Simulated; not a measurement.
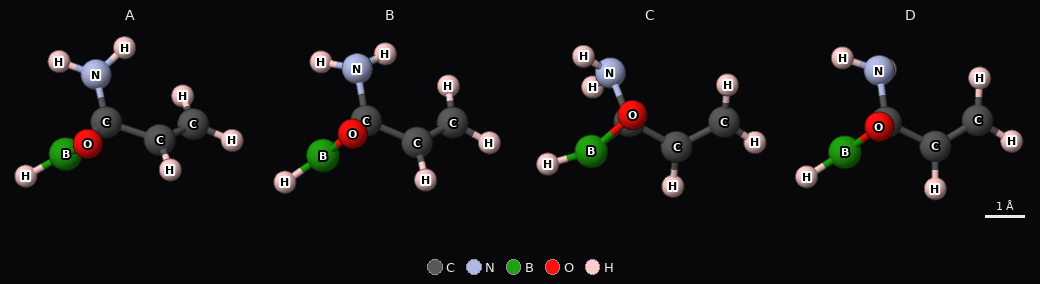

4 geometries from one relaxation of C$_{3}$H$_{6}$BNO, in shuffled order. The picture is a ball-and-stick view, seen at a tilt.

The run was meant to prepare an end point of a later path (torsion) calculation, from a guessed geometry; whether the relaxed structure still is that end point isn't judged here.

Theory: RKS PBE0/def2-SVP. Settings: no spin polarisation; force threshold 0.015 eV/Å; at most 40 steps.

Question: Order the frames from highest to lowest energy.

Answer: C, D, B, A. They are steps 0, 6, 13, 32, at +197.8 kJ/mol, +47.8 kJ/mol, +32.2 kJ/mol relative to the last. After 30 accepted moves (32 points after the start) the energy has fallen by 197.8 kJ/mol. The largest force component goes from 5.4 to 0.0039 eV/Å. The line search rejected the trial steps at points 16, 25 of the run, counted from 0. The atom that moves furthest after the best rigid fit is an H atom (1.94 Å). By element the largest moves are H 1.94 Å, O 1.12 Å, C 0.62 Å, B 0.21 Å, N 0.20 Å. Among the contacts that change: C–O 1.406 → 2.122 Å, B–O 1.490 → 1.278 Å, C–N 1.465 → 1.320 Å, H–N 1.106 → 1.017 Å. Bonds break: C–O (1.41 → 2.12 Å). Among the angles between lasting bonds that change: C–B–O 54.6° → 94.1°, C–N–H 101.0° → 121.5°, O–B–H 148.9° → 135.5°.

The PBE0/def2-SVP relaxation behind this (12 atoms in its input) took 70 s (wall time) on 2 threads of Intel Xeon 6975P-C (Granite Rapids), with a peak memory of 0.29 GiB. Launch command: `dft run input.yaml --threads 2 --pin off --max-ram 3072MiB --backend cpu --events-out ev --progress --plain --runs-dir out`. The host was shared, and the program was a development build.
